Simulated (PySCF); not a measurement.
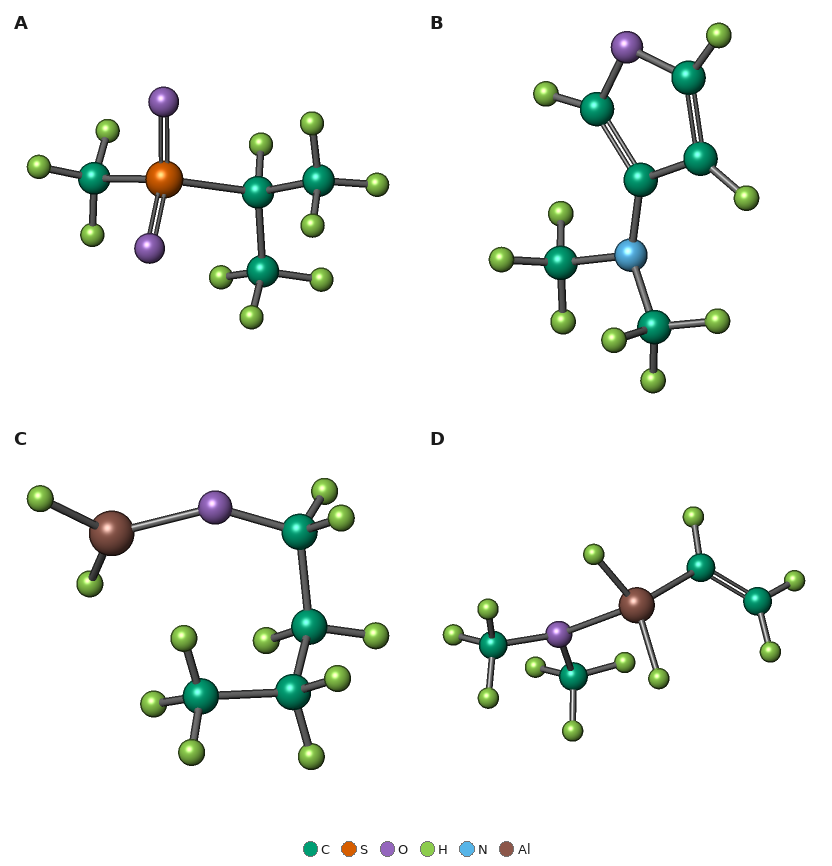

Figure drawn from computed geometries.

Q: Match each picture to its SMILES.
(1) CCCC[O][AlH2]
(2) C=[CH][AlH2-][O+](C)C
(3) CC(C)S(C)(=O)=O
(4) CN(C)c1ccoc1

A: A is (3), B is (4), C is (1), D is (2).

Timing: 4 timed runs behind this (inputs of 17 atoms) needed 69 s to 3 min of wall time each, on one thread (processor not recorded).
